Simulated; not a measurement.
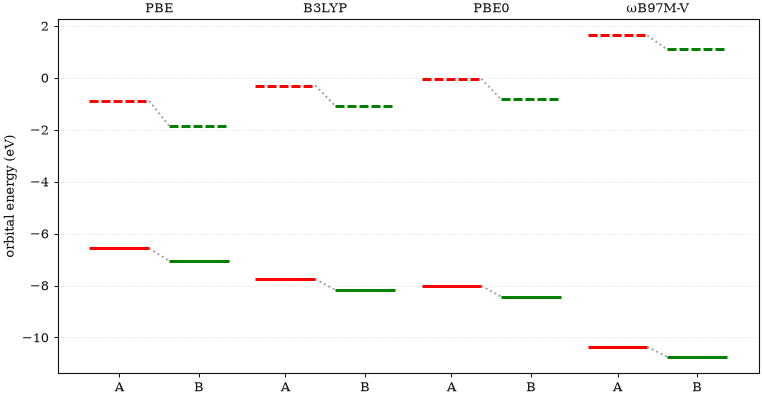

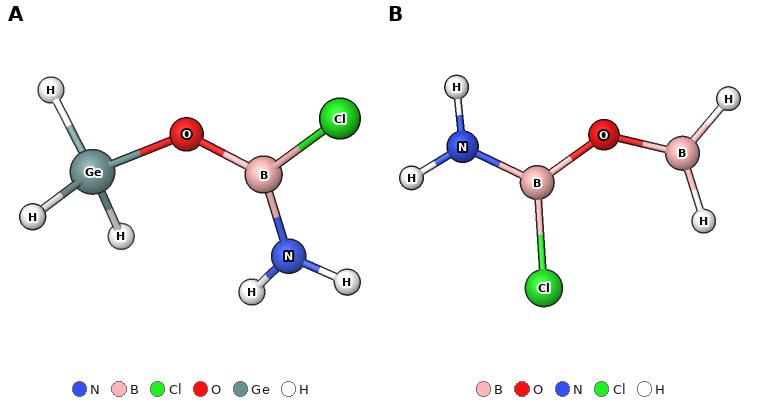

One change: A, BGeNH₅OCl (SMILES NB(Cl)[O][GeH3]), becomes B, B₂NH₄OCl (SMILES BOB(N)Cl). GeH₃ on O is replaced by BH₂. HOMO (solid) and LUMO (dashed) computed in def2-TZVPP at PBE0-D4/def2-TZVP geometries, both minima by their frequencies, gas phase. Empty levels above zero depend strongly on the basis.

**What does the change do to HOMO and LUMO?**

PBE: the HOMO falls by 0.48 eV, the LUMO falls by 0.95 eV, and the separation goes from 5.67 to 5.20 eV. B3LYP: the HOMO falls by 0.41 eV, the LUMO falls by 0.78 eV, and the separation goes from 7.45 to 7.09 eV. PBE0: the HOMO falls by 0.42 eV, the LUMO falls by 0.79 eV, and the separation goes from 7.97 to 7.60 eV. ωB97M-V: the HOMO falls by 0.39 eV, the LUMO falls by 0.54 eV, and the separation goes from 11.99 to 11.84 eV.

**Do the functionals agree on the effect?**

They agree on the direction for both levels; the HOMO shift lies between −0.48 and −0.39 eV and the LUMO shift between −0.95 and −0.54 eV, while the separations themselves differ by up to 6.6 eV between functionals.

Known limits of this run: one conformer of each flexible molecule.
